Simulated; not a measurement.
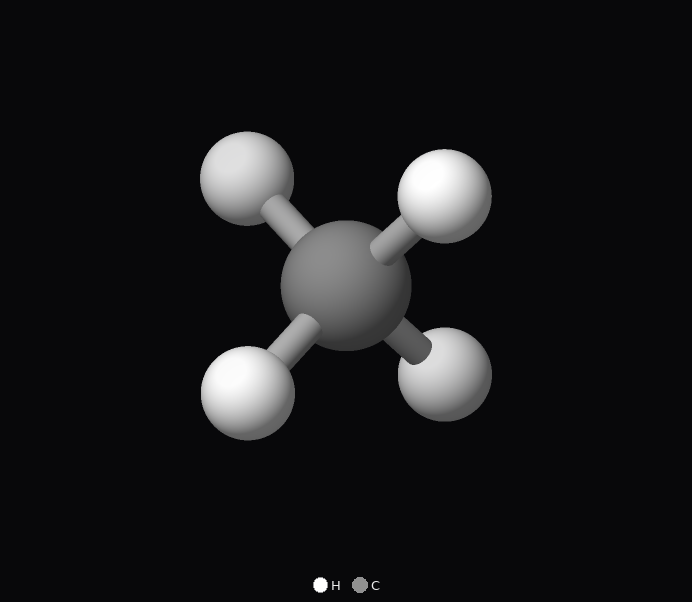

Ball-and-stick drawing of a structure.

The computed structure is the end point of a PBE0-D4/def2-TZVP optimisation.

Question: What is the molecular formula?

Answer: CH₄, 5 atoms: 1 carbon and 4 hydrogen.

Question: How many bonds of each kind are drawn?

Answer: 4 C–H. Sticks follow a distance rule.

Question: How many sets of symmetry-equivalent atoms are there?

Answer: 2: 4 H, 1 C.

Question: Which point group does it belong to?

Answer: Td.

More results for the same structure follow; atom numbers are the same in all pictures, views and colours differ.

**Shape**

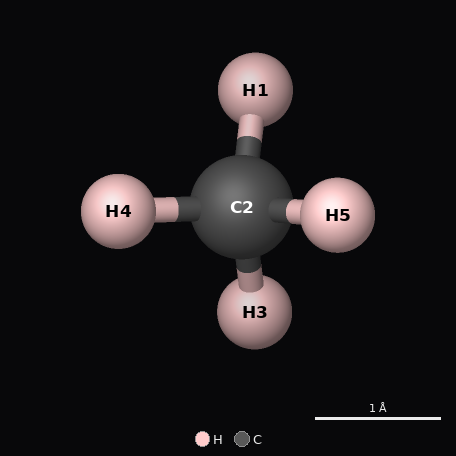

The atoms are numbered.

Estimate the angles H1–C2–H3.

| angle | degrees |
| --- | --- |
| H1–C2–H3 | 109.5 |

**Vibrations**

Harmonic vibrations computed with RKS PBE0-D4/def2-TZVP at a stationary point of the same level.

Question: How many vibrational modes are there, and where do they lie?

Answer: 9 modes: 1326, 1326, 1326, 1551, 1551, 3047, 3168, 3168, 3168 cm⁻¹.

**Electronic properties**

Properties computed with CCSD(T)/CBS estimate, frozen core: CCSD(T) correlation extrapolated from def2-TZVPP and def2-QZVPP.

Question: Estimate the T1 diagnostic.

Answer: 0.007.

**Charges**

The questions are on Mulliken charges. Method: RKS PBE0-D4/def2-TZVP.

List the Mulliken charges.

```tsv
atom	value (e)
H1	0.13
C2	−0.53
H3	0.13
H4	0.13
H5	0.13
```

**Thermal motion**

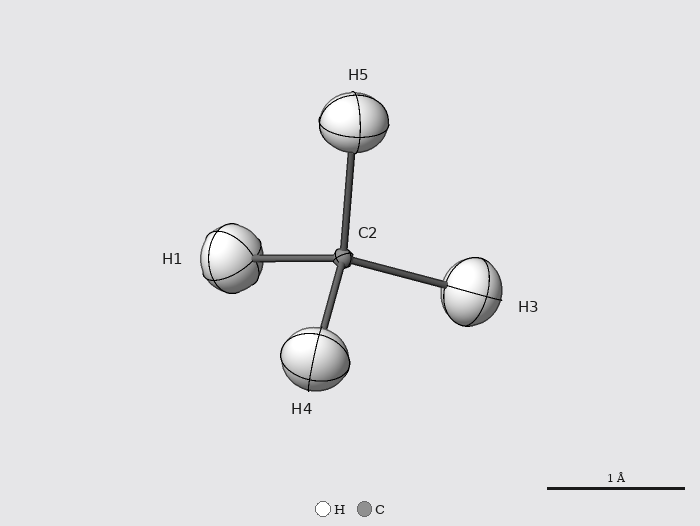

Displacement ellipsoids at the 50 % level, enlarged 2 times, from the internal vibrations of the free molecule (harmonic, no overall translation or rotation; no half-axis is drawn under 0.075 Å). Vibrations computed with RKS PBE0-D4/def2-TZVP. Temperature: 400 K.

Question: Which atom has the largest mean-square displacement?

Answer: H1, H3, H4, H5, with U_eq = 0.0062 Å².

Give the displacement parameters, one line for each set of equivalent atoms.

```tsv
atom	U_eq (Å²)	rms amplitudes (Å)
H1, H3, H4, H5	0.0062	0.071, 0.082, 0.082
C2	0.00021	0.015, 0.015, 0.015
```

Mulliken values depend strongly on the basis set and can even reverse the polarity of a bond.

Wall times with 5 atoms in the input, where recorded: PBE0-D4/def2-TZVP relaxation, 1.6 s; PBE0-D4/def2-TZVP vibrational analysis, 8.1 s. They ran on 4 threads of Intel Xeon at 2.5 GHz. Launch command: `dft run in.yaml --threads 4 --pin off --events-out ev --progress --plain --max-ram 9574MiB`. The times give a sense of scale, and aren't a controlled comparison. The hosts were shared, so the times are rough. The program was a development build.
